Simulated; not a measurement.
# Li on Pd(111): change of the work function

Wanted: Δφ(θ) for Li/Pd(111), starting from the hcp site.

Method: plane-wave DFT, LDA, built-in PAW.

### 1. The structure

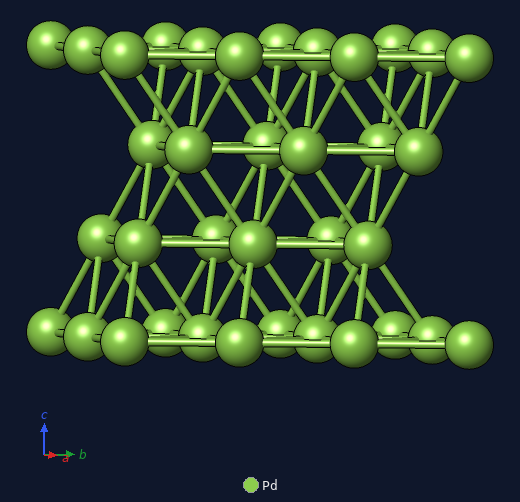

The cell as given, from the side, with the c axis up (palladium green). 2×3×1 cells are drawn. Some periodic images of atoms are drawn too.

The cell holds 4 atoms: 4 Pd. Its edges and angles: a = 2.751 Å, b = 2.751 Å, c = 24.738 Å, α = 90.0°, β = 90.0°, γ = 60.0°. Vacuum lies along c.

Coordinates:

```cif
data_structure
_symmetry_space_group_name_H-M 'P 1'
_symmetry_Int_Tables_number 1
_cell_length_a 2.7506
_cell_length_b 2.7506
_cell_length_c 24.7377
_cell_angle_alpha 90.000
_cell_angle_beta 90.000
_cell_angle_gamma 60.000
_cell_volume 162.09
loop_
_atom_site_label
_atom_site_type_symbol
_atom_site_fract_x
_atom_site_fract_y
_atom_site_fract_z
_atom_site_occupancy
Pd1 Pd 0.00000 0.00000 0.36382 1
Pd2 Pd 0.33333 0.33333 0.45461 1
Pd3 Pd 0.66667 0.66667 0.54539 1
Pd4 Pd 0.00000 0.00000 0.63618 1
```

### 2. The clean slab

The bare slab comes first, as the zero from which every change is counted. The two lowest layers are held at bulk places and the upper ones relax. The dipole correction removes the false field that a one-sided slab makes across the periodic vacuum, so each face gets a flat vacuum level of its own.

File input.yaml:

```yaml
crystal:
  lattice:
    - [2.7506453788, 0.0, 0.0]
    - [1.3753226894, 2.3821287749, 0.0]
    - [0.0, 0.0, 24.7376776414]
  atoms:
    - { symbol: Pd, position: [0.0, 0.0, 0.3638174986] }
    - { symbol: Pd, position: [0.3333333333, 0.3333333333, 0.4546058329] }
    - { symbol: Pd, position: [0.6666666667, 0.6666666667, 0.5453941671] }
    - { symbol: Pd, position: [0.0, 0.0, 0.6361825014] }
kpoints:
  mp_grid: { grid: [12, 12, 1] }
hamiltonian:
  xc: lda
scf:
  occupations: { method: fermi_dirac, width: 0.1 }
  convergence: { dr2_threshold: 1.0e-08 }
efield:
  axis: 3
  dipole_correction: true
  ramp_position: 0.97
  ramp_width: 0.06
relax:
  f_tol: 0.02
  max_steps: 60
  constraints: [{ sites: [0, 1] }]
output:
  write_potential: true
  write_density: true
  volumetric_format: npy
```

Command:

```console
> dft run input.yaml --threads 4 --pin off --max-ram 12288MiB --backend cpu --events-out ev --progress --plain --runs-dir out
```

Numbers of over 12 decimals in the logs are rounded to 6 here.

The log of the run:

```text
Engine: dft, aarch64-unknown-linux-gnu
Pseudopotentials: kind: paw
Pseudopotential: Pd, paw, valence charge 18, recommended cutoff 420 eV (normal), Pd.paw
Functional definition: SPW92
  exchange = slater_x
  correlation = pw_c
Crystal: 4 atoms, lattice volume = 162.091 Å³
Basis set: ecut = 420 eV, 3173 PW (Γ)
Bands: 44, of which v1, the nominal top of the filled ones, is band 36 counted from 1 (35 counted from 0)
Symmetry: 6 space group operations
k-points: 19 of 144 (time reversal used)
Non-local potential: Pd, projectors of the file, l = 0: 2, l = 1: 2, l = 2: 2, l = 3: 1
PAW form: soft (Blöchl's): semilocal exchange-correlation on the pseudo side does not see the compensation charge
PAW frozen core: Pd, regenerated for the run's functional, and the local potential with it (the file was generated under x = pbe(κ = 0.804, μ = 0.219515), c = pbe(β = 0.066725))
PAW one-centre angular grid: Pd, 590 points (default); XC on 64 Gauss nodes
Initial density: superposition of atomic densities (neutral atoms: chi_scale 0, normalization atom), corrected by the library's trained network
Initial wavefunctions: pseudopotential atomic-orbital guess
Functional: x = slater, c = lda
SCF iter   1: F=—  HF=-27376.930488 eV  |F-HF|=—  |Δ(HF+E_count)|=         —  Δρ=1.40e-2  dr2=1.51e0  ethr=1.77e-3  p=0.000 e·Å  D=6.33e-14 V/Å  ΔV_dip=-0.00 eV  dr2_dipole=1.89e-8  V_vac-E_F(+/−)=5.11/5.11 eV  ⟨swp⟩=9.1  Hψ=3927  notcnv=0  defer=5
efield: sawtooth ramp at fractional position 0.9700 (set: `efield.ramp_position`, or a place that a band, a saddle search or an elastic batch's reference lends), width 0.0600; the density the first Hamiltonian is built on has a dipole p = 0.000 e·Å; the dipole correction subtracts the counter field D = 6.33e-14 V/Å, which shifts the + side's vacuum level by -0.00 eV against the − side's; the planar-averaged density in the ramp window peaks in size at 1.0e-5 e/Å³
preconditioner: auto → LDOS  [metal: Δε(μ)=0.010 eV  Ē_g=7.405 eV  σ=0.100 eV  W_gap=0.02  n_scr=18 (ndim 8)  ℏωp=18.4 eV  f_vac=0.591  D(μ)=8.49/eV (n_scr^D=102)  β→1.0]
SCF iter   2: F=—  HF=-27376.904383 eV  |F-HF|=—  |Δ(HF+E_count)|=   2.61e-2  Δρ=1.22e-2  dr2=3.17e-1  ethr=1.77e-3  p=0.000 e·Å  D=2.15e-5 V/Å  ΔV_dip=-0.00 eV  dr2_dipole=2.85e-10  V_vac-E_F(+/−)=5.68/5.68 eV  ⟨swp⟩=2.7  Hψ=1440  notcnv=0  defer=22
SCF iter   3: F=—  HF=-27376.862067 eV  |F-HF|=—  |Δ(HF+E_count)|=   4.23e-2  Δρ=4.11e-3  dr2=1.15e-1  ethr=4.41e-4  p=0.000 e·Å  D=1.28e-5 V/Å  ΔV_dip=-0.00 eV  dr2_dipole=1.19e-8  V_vac-E_F(+/−)=5.58/5.58 eV  ⟨swp⟩=2.0  Hψ=1283  notcnv=0  defer=22
SCF iter   4: F=—  HF=-27376.859095 eV  |F-HF|=—  |Δ(HF+E_count)|=   2.97e-3  Δρ=1.30e-3  dr2=8.48e-3  ethr=1.59e-4  p=-0.000 e·Å  D=-3.97e-6 V/Å  ΔV_dip=0.00 eV  dr2_dipole=1.87e-8  V_vac-E_F(+/−)=5.65/5.65 eV  ⟨swp⟩=1.5  Hψ=847  notcnv=0  defer=22
SCF iter   5: F=—  HF=-27376.858355 eV  |F-HF|=—  |Δ(HF+E_count)|=   7.40e-4  Δρ=6.24e-4  dr2=6.38e-4  ethr=1.18e-5  p=0.000 e·Å  D=1.92e-7 V/Å  ΔV_dip=-0.00 eV  dr2_dipole=3.92e-9  V_vac-E_F(+/−)=5.68/5.68 eV  ⟨swp⟩=1.8  Hψ=1124  notcnv=0  defer=22
SCF iter   6: F=—  HF=-27376.858591 eV  |F-HF|=—  |Δ(HF+E_count)|=   2.36e-4  Δρ=2.29e-4  dr2=1.09e-4  ethr=8.86e-7  p=0.000 e·Å  D=1.63e-6 V/Å  ΔV_dip=-0.00 eV  dr2_dipole=1.27e-10  V_vac-E_F(+/−)=5.67/5.67 eV  ⟨swp⟩=2.0  Hψ=1268  notcnv=0  defer=22
SCF iter   7: F=—  HF=-27376.858569 eV  |F-HF|=—  |Δ(HF+E_count)|=   2.15e-5  Δρ=3.63e-5  dr2=4.00e-6  ethr=1.51e-7  p=0.000 e·Å  D=2.38e-7 V/Å  ΔV_dip=-0.00 eV  dr2_dipole=5.31e-14  V_vac-E_F(+/−)=5.67/5.67 eV  ⟨swp⟩=2.7  Hψ=1609  notcnv=0  defer=22
SCF iter   8: F=—  HF=-27376.858570 eV  |F-HF|=—  |Δ(HF+E_count)|=   1.29e-6  Δρ=3.02e-5  dr2=2.15e-6  ethr=5.56e-9  p=-0.000 e·Å  D=-1.30e-8 V/Å  ΔV_dip=0.00 eV  dr2_dipole=3.31e-12  V_vac-E_F(+/−)=5.66/5.66 eV  ⟨swp⟩=2.6  Hψ=1487  notcnv=0  defer=22
SCF iter   9: F=—  HF=-27376.858571 eV  |F-HF|=—  |Δ(HF+E_count)|=   1.54e-7  Δρ=5.57e-6  dr2=5.47e-8  ethr=2.98e-9  p=0.000 e·Å  D=9.38e-8 V/Å  ΔV_dip=-0.00 eV  dr2_dipole=3.04e-13  V_vac-E_F(+/−)=5.66/5.66 eV  ⟨swp⟩=2.0  Hψ=1207  notcnv=0  defer=22
SCF iter  10: F=-27376.858571 eV  HF=-27376.858571 eV  |F-HF|=1.40e-9  |Δ(HF+E_count)|=   8.93e-8  Δρ=1.69e-6  dr2=7.87e-9  ethr=1.39e-11  p=0.000 e·Å  D=4.91e-8 V/Å  ΔV_dip=-0.00 eV  dr2_dipole=4.99e-13  V_vac-E_F(+/−)=5.66/5.66 eV  ⟨swp⟩=10.5  Hψ=5994  notcnv=0
SCF 1 converged in 10 iterations: F = -27376.858571 eV  dr2 = 7.87e-9
  greatest PAW one-centre occupation: 0.998 electrons in one spin orbital (limit 2), on the Pd atom at site 0 (counted from 0), in its partial waves of l = 0
relax step   1: F+E_penalty+E_count = -27376.85857066 eV  Δ(F+E_penalty+E_count) = +0.000e0 eV  max|allowed force component| = 3.277e-1 eV/Å  Δτ_max = 0.0000 Å  (10 SCF iters, accepted)
Initial density: handed on by an earlier stage of this run
Initial wavefunctions: those handed on with the density
SCF iter   1: F=—  HF=-27376.991338 eV  |F-HF|=—  |Δ(HF+E_count)|=         —  Δρ=1.93e-2  dr2=2.33e0  ethr=3.10e-3  p=-0.000 e·Å  D=-2.18e-8 V/Å  ΔV_dip=0.00 eV  dr2_dipole=6.14e-1  V_vac-E_F(+/−)=5.57/5.57 eV  ⟨swp⟩=5.3  Hψ=2483  notcnv=0  defer=9
efield: sawtooth ramp at fractional position 0.9700 (set: `efield.ramp_position`, or a place that a band, a saddle search or an elastic batch's reference lends), width 0.0600; the density the first Hamiltonian is built on has a dipole p = -0.000 e·Å; the dipole correction subtracts the counter field D = -2.18e-8 V/Å, which shifts the + side's vacuum level by +0.00 eV against the − side's; the planar-averaged density in the ramp window peaks in size at 6.0e-6 e/Å³
preconditioner: auto → LDOS  [metal: Δε(μ)=0.019 eV  Ē_g=7.630 eV  σ=0.100 eV  W_gap=0.05  n_scr=18 (ndim 8)  ℏωp=18.4 eV  f_vac=0.597  D(μ)=8.39/eV (n_scr^D=102)  β→1.0]
SCF iter   2: F=—  HF=-27376.988130 eV  |F-HF|=—  |Δ(HF+E_count)|=   3.21e-3  Δρ=1.22e-2  dr2=6.26e-1  ethr=3.10e-3  p=-0.012 e·Å  D=-1.32e-2 V/Å  ΔV_dip=0.33 eV  dr2_dipole=1.15e-1  V_vac-E_F(+/−)=5.97/5.65 eV  ⟨swp⟩=2.2  Hψ=1401  notcnv=0  defer=21
SCF iter   3: F=—  HF=-27376.885995 eV  |F-HF|=—  |Δ(HF+E_count)|=   1.02e-1  Δρ=3.74e-3  dr2=9.05e-2  ethr=8.69e-4  p=0.003 e·Å  D=3.02e-3 V/Å  ΔV_dip=-0.07 eV  dr2_dipole=1.79e-2  V_vac-E_F(+/−)=5.56/5.63 eV  ⟨swp⟩=2.9  Hψ=1330  notcnv=0  defer=21
SCF iter   4: F=—  HF=-27376.879111 eV  |F-HF|=—  |Δ(HF+E_count)|=   6.88e-3  Δρ=1.73e-3  dr2=1.01e-2  ethr=1.26e-4  p=0.002 e·Å  D=2.00e-3 V/Å  ΔV_dip=-0.05 eV  dr2_dipole=1.69e-3  V_vac-E_F(+/−)=5.59/5.64 eV  ⟨swp⟩=1.9  Hψ=1254  notcnv=0  defer=21
[...]
SCF iter  13: F=-27376.878329 eV  HF=-27376.878329 eV  |F-HF|=3.91e-9  |Δ(HF+E_count)|=  4.66e-10  Δρ=1.16e-6  dr2=5.27e-9  ethr=1.39e-11  p=0.001 e·Å  D=1.21e-3 V/Å  ΔV_dip=-0.03 eV  dr2_dipole=1.41e-10  V_vac-E_F(+/−)=5.61/5.64 eV  ⟨swp⟩=7.9  Hψ=5719  notcnv=0
SCF 2 converged in 13 iterations: F = -27376.878329 eV  dr2 = 5.27e-9
  greatest PAW one-centre occupation: 0.998 electrons in one spin orbital (limit 2), on the Pd atom at site 3 (counted from 0), in its partial waves of l = 0
relax step   2: F+E_penalty+E_count = -27376.87832937 eV  Δ(F+E_penalty+E_count) = -1.976e-2 eV  max|allowed force component| = 1.948e-1 eV/Å  Δτ_max = 0.1936 Å  (13 SCF iters, accepted)
SCF iter   1: F=—  HF=-27376.891675 eV  |F-HF|=—  |Δ(HF+E_count)|=         —  Δρ=4.55e-3  dr2=4.25e-2  ethr=2.72e-3  p=0.001 e·Å  D=1.21e-3 V/Å  ΔV_dip=-0.03 eV  dr2_dipole=3.11e-3  V_vac-E_F(+/−)=5.63/5.66 eV  ⟨swp⟩=3.8  Hψ=1773  notcnv=0  defer=21
efield: sawtooth ramp at fractional position 0.9700 (set: `efield.ramp_position`, or a place that a band, a saddle search or an elastic batch's reference lends), width 0.0600; the density the first Hamiltonian is built on has a dipole p = 0.001 e·Å; the dipole correction subtracts the counter field D = 1.21e-3 V/Å, which shifts the + side's vacuum level by -0.03 eV against the − side's; the planar-averaged density in the ramp window peaks in size at 4.3e-6 e/Å³
preconditioner: auto → LDOS  [metal: Δε(μ)=0.016 eV  Ē_g=7.661 eV  σ=0.100 eV  W_gap=0.04  n_scr=18 (ndim 8)  ℏωp=18.4 eV  f_vac=0.596  D(μ)=8.63/eV (n_scr^D=102)  β→1.0]
SCF iter   2: F=—  HF=-27376.892363 eV  |F-HF|=—  |Δ(HF+E_count)|=   6.87e-4  Δρ=3.23e-3  dr2=4.92e-2  ethr=5.91e-5  p=0.006 e·Å  D=6.73e-3 V/Å  ΔV_dip=-0.17 eV  dr2_dipole=1.12e-2  V_vac-E_F(+/−)=5.49/5.66 eV  ⟨swp⟩=2.9  Hψ=1767  notcnv=0  defer=21
SCF iter   3: F=—  HF=-27376.884517 eV  |F-HF|=—  |Δ(HF+E_count)|=   7.85e-3  Δρ=9.28e-4  dr2=4.14e-3  ethr=5.91e-5  p=0.001 e·Å  D=9.66e-4 V/Å  ΔV_dip=-0.02 eV  dr2_dipole=7.13e-4  V_vac-E_F(+/−)=5.63/5.65 eV  ⟨swp⟩=2.0  Hψ=1325  notcnv=0  defer=21
SCF iter   4: F=—  HF=-27376.884423 eV  |F-HF|=—  |Δ(HF+E_count)|=   9.47e-5  Δρ=7.26e-4  dr2=1.32e-3  ethr=5.75e-6  p=0.001 e·Å  D=1.19e-3 V/Å  ΔV_dip=-0.03 eV  dr2_dipole=8.49e-7  V_vac-E_F(+/−)=5.62/5.65 eV  ⟨swp⟩=3.2  Hψ=1680  notcnv=0  defer=21
SCF iter   5: F=—  HF=-27376.884123 eV  |F-HF|=—  |Δ(HF+E_count)|=   3.00e-4  Δρ=2.58e-4  dr2=1.61e-4  ethr=1.84e-6  p=0.001 e·Å  D=1.08e-3 V/Å  ΔV_dip=-0.03 eV  dr2_dipole=2.10e-6  V_vac-E_F(+/−)=5.62/5.65 eV  ⟨swp⟩=2.0  Hψ=1158  notcnv=0  defer=21
SCF iter   6: F=—  HF=-27376.884106 eV  |F-HF|=—  |Δ(HF+E_count)|=   1.69e-5  Δρ=7.45e-5  dr2=1.84e-5  ethr=2.23e-7  p=0.001 e·Å  D=8.99e-4 V/Å  ΔV_dip=-0.02 eV  dr2_dipole=2.25e-7  V_vac-E_F(+/−)=5.63/5.65 eV  ⟨swp⟩=2.2  Hψ=1230  notcnv=0  defer=21
SCF iter   7: F=—  HF=-27376.884095 eV  |F-HF|=—  |Δ(HF+E_count)|=   1.08e-5  Δρ=2.57e-5  dr2=2.49e-6  ethr=2.55e-8  p=0.001 e·Å  D=8.39e-4 V/Å  ΔV_dip=-0.02 eV  dr2_dipole=1.15e-7  V_vac-E_F(+/−)=5.63/5.65 eV  ⟨swp⟩=2.4  Hψ=1402  notcnv=0  defer=21
SCF iter   8: F=—  HF=-27376.884099 eV  |F-HF|=—  |Δ(HF+E_count)|=   3.68e-6  Δρ=1.34e-5  dr2=9.30e-7  ethr=3.46e-9  p=0.001 e·Å  D=8.34e-4 V/Å  ΔV_dip=-0.02 eV  dr2_dipole=3.38e-8  V_vac-E_F(+/−)=5.63/5.65 eV  ⟨swp⟩=2.3  Hψ=1299  notcnv=0  defer=21
SCF iter   9: F=—  HF=-27376.884099 eV  |F-HF|=—  |Δ(HF+E_count)|=   5.17e-8  Δρ=6.82e-6  dr2=1.34e-7  ethr=1.29e-9  p=0.001 e·Å  D=8.25e-4 V/Å  ΔV_dip=-0.02 eV  dr2_dipole=1.89e-9  V_vac-E_F(+/−)=5.63/5.65 eV  ⟨swp⟩=2.2  Hψ=1149  notcnv=0  defer=21
SCF iter  10: F=—  HF=-27376.884099 eV  |F-HF|=—  |Δ(HF+E_count)|=   7.97e-8  Δρ=3.10e-6  dr2=3.01e-8  ethr=1.86e-10  p=0.001 e·Å  D=8.27e-4 V/Å  ΔV_dip=-0.02 eV  dr2_dipole=2.62e-9  V_vac-E_F(+/−)=5.63/5.65 eV  ⟨swp⟩=2.3  Hψ=1220  notcnv=0  defer=21
SCF iter  11: F=—  HF=-27376.884099 eV  |F-HF|=—  |Δ(HF+E_count)|=   1.08e-8  Δρ=1.26e-6  dr2=1.01e-8  ethr=1.39e-11  p=0.001 e·Å  D=8.28e-4 V/Å  ΔV_dip=-0.02 eV  dr2_dipole=1.18e-9  V_vac-E_F(+/−)=5.63/5.65 eV  ⟨swp⟩=9.3  Hψ=5565  notcnv=0
SCF iter  12: F=-27376.884099 eV  HF=-27376.884099 eV  |F-HF|=6.44e-10  |Δ(HF+E_count)|=   1.17e-9  Δρ=4.19e-7  dr2=7.85e-10  ethr=1.39e-11  p=0.001 e·Å  D=8.28e-4 V/Å  ΔV_dip=-0.02 eV  dr2_dipole=9.85e-11  V_vac-E_F(+/−)=5.63/5.65 eV  ⟨swp⟩=8.7  Hψ=5060  notcnv=0
SCF 3 converged in 12 iterations: F = -27376.884099 eV  dr2 = 7.85e-10
relax step   3: F+E_penalty+E_count = -27376.88409863 eV  Δ(F+E_penalty+E_count) = -5.769e-3 eV  max|allowed force component| = 8.926e-3 eV/Å  Δτ_max = 0.0572 Å  (12 SCF iters, accepted)
NSCF: frozen V_eff on 19 k-points
the band table was solved once a step of the walk had ended and its energy, with any forces and stress, was formed, with the checks that follow a solve (4394 applications of the Hamiltonian). They found nothing against the state; the energy, forces and stress were not computed again (output.eigenvalues in the input reference)
WARN: The output density's exchange-correlation potential varies sharply where the density is thin. Do not read a vacuum level from v_tot or v_xc, or from such a field of the output density. On a cell that repeats whose density bears no net charge and no dipole along the vacuum's axis use v_es (v_loc + v_h of the components); under efield.dipole_correction with no amplitude use v_es + v_field, which holds any externa [...]
SCF converged after 12 iterations
Free energy (F): -27376.884099 eV
Harris-Foulkes:  -27376.884099 eV  (|F-HF|=6.44e-10)
Internal energy: -27376.611384 eV  (E = F + TS)
E sigma→0 (E₀):  -27376.747741 eV
Entropy (-TS):   -0.272715 eV (-68.179 meV/atom)
Fermi energy:    3.515176 eV
Dipole field:    D = 0.000843 V/Å  (p = 0.000755 e·Å, saw-weighted, corrected)
Work function:   Φ+ = 5.6283 eV   Φ− = 5.6491 eV
Levels:          The Fermi level and band energies are counted from a zero that moves with the ramp; work functions are not
--- Per-component energies (eV) ---
  E_band       = -1707.582933
  E_kinetic    = 2052.823209
  E_local      = -132617.930682  (includes V_loc(G=0)·N_el)
  E_nonlocal   = 892.526527
  E_hartree    = 65067.831810
  E_xc         = -668.568651
  E_vxc        = -842.511767  (∫ρ·V_xc dr)
  E_paw        = -14491.528576  (= ΣΔE_a)
  E_vpaw       = -1328.160574  (= ΣTr[D̂ρ^β])
  E_aug_tail   = 0.000838  (compensation charges beyond the density's cutoff)
  E_efield     = 0.000000  (sawtooth field / dipole correction)
  E_vefield    = 0.003237  (∫n·V_field dr)
  E_ewald      = 52385.511206
  E_core_change = 2.722935  (= ΣΔE_core)
  E_smearing   = -0.272715  (= −TS)
  E_closure    = -0.000000  (closes the sum)
  Σ components = -27376.884099   (vs F -27376.884099, Δ=0.00e0)
--- Forces (eV/Å), atoms counted from 1 ---
  atom   1  Pd     0.00000000    -0.00000000     0.32226414
  atom   2  Pd    -0.00000000    -0.00000000    -0.33274687
  atom   3  Pd    -0.00000000     0.00000000     0.00145405
  atom   4  Pd     0.00000000     0.00000000     0.00892583
  max |Σ_I F_I| component: 1.03e-4 eV/Å
--- Band table (eV; the first three rows and the last of 19) ---
  k-point 0: bands = [... 32 lower, 2.2293, 2.4801, 2.4801, 3.0537, 3.0537, 3.4590, 3.4590, 3.9037, ... 4 higher]
  k-point 1: bands = [... 32 lower, 2.1579, 2.5145, 2.5408, 2.7147, 3.0509, 3.1697, 3.4697, 4.5230, ... 4 higher]
  k-point 2: bands = [... 32 lower, 2.0790, 2.1243, 2.4739, 2.5396, 3.0440, 3.4961, 3.6644, 5.5191, ... 4 higher]
  k-point 18: bands = [... 32 lower, 2.9455, 3.2445, 3.2731, 3.2837, 9.6528, 9.8544, 9.8625, 10.6483, ... 4 higher]
--- Relaxed structure (3 steps of the walk, 3 accepted, 0 SCFs on fresh bases) ---
  F+E_penalty+E_count = -27376.88409863 eV   max|allowed force component| = 8.926e-3 eV/Å
  atoms:
    - { symbol: Pd, position: [0.0, 0.0, 0.3638174986] }
    - { symbol: Pd, position: [0.333333, 0.333333, 0.454606] }
    - { symbol: Pd, position: [0.666667, 0.666667, 0.542289] }
    - { symbol: Pd, position: [0, 0, 0.630666] }
```

Elapsed: 12 s, on 4 threads of Arm Neoverse V1, shared host; peak memory 0.47 GiB; 48 s of CPU time.

Step by step:

| step | energy less that of the first step (eV) | largest force component (eV/Å) |
| --- | --- | --- |
| 1 | 0.0000 | 0.3277 |
| 2 | -0.0198 | 0.1948 |
| 3 | -0.0255 | 0.0089 |

Forces are held to the 6 operations that the run works with; a distortion that breaks them can't arise in this run.

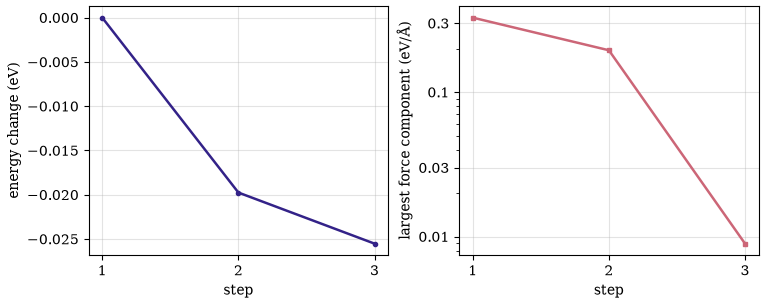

Energy and largest force along the relaxation.

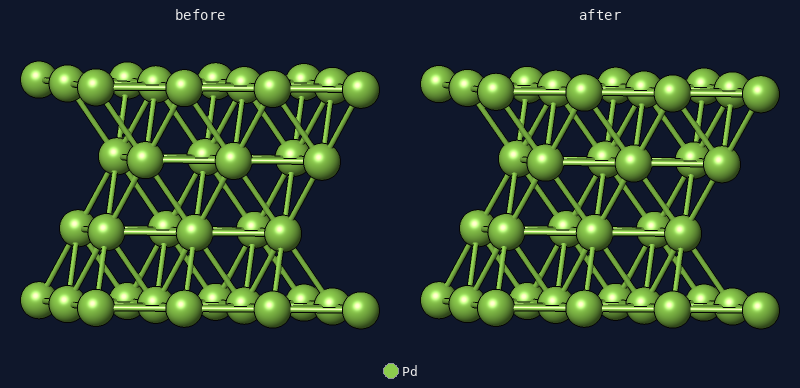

Before and after, at one scale.

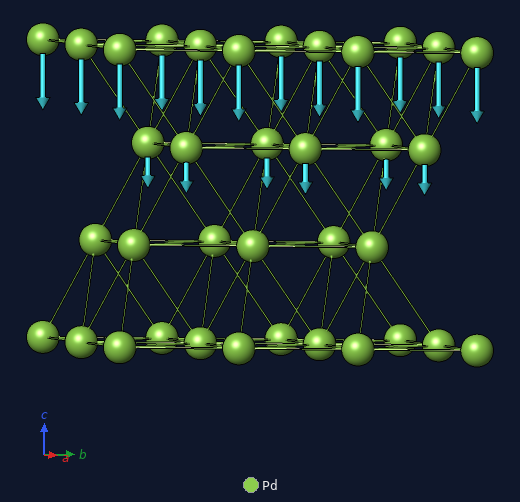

Displacements in the relaxation, exaggerated; the longest in the cell stands for 0.14 Å. 2×3×1 cells are drawn. Some periodic images of atoms are drawn too.

The atoms that moved most (Å):

| atom | dx | dy | dz | length |
| --- | --- | --- | --- | --- |
| Pd4 | 0.000 | 0.000 | -0.136 | 0.136 |
| Pd3 | 0.000 | 0.000 | -0.077 | 0.077 |

This step gave:

| Item | Value |
| --- | --- |
| energy at zero smearing | -27376.7477 eV |
| work function, upper face | 5.628 eV |
| work function, lower face | 5.649 eV |
| dipole along the normal | 7.55e-4 e·Å |
| step between the vacuum levels | -0.02085 eV |

Running mean over 2.246 Å of the planar mean; the ramp of the sawtooth is left out. The electron's electrostatic potential energy less the Fermi level by z:

| z (Å) | electron's electrostatic potential energy less the Fermi level (eV) |
| --- | --- |
| 4 | 5.65 |
| 6 | 5.60 |
| 8 | -2.82 |
| 10 | -8.30 |
| 12 | -9.14 |
| 14 | -8.79 |
| 16 | -7.30 |
| 18 | 5.36 |
| 20 | 5.63 |

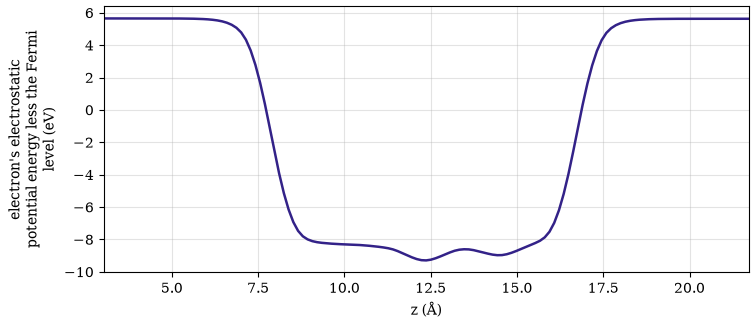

Electron's electrostatic potential energy less the Fermi level, plotted against z.

The relaxation took 3 steps and lowered the energy by 0.026 eV; the largest force on the free atoms ends at 0.0089 eV/Å.

The work function of the upper face is 5.63 eV.

(Part 1 of 5 ends here.)

[Logs are printed without paths, hosts, clocks, repeated set-up lines and the standing remarks that a program may print on its own settings, such as how far it seeks lower states.]

[Hosts, paths, dates, database ids (printed as entryN), source tags and the programs' standing remarks are cut or masked in the printed files.]

[Maps of the electrostatic potential energy from the program leave out the sawtooth potential of an applied field or a dipole correction, so their vacuum need not be flat; planar profiles and work functions include it.]
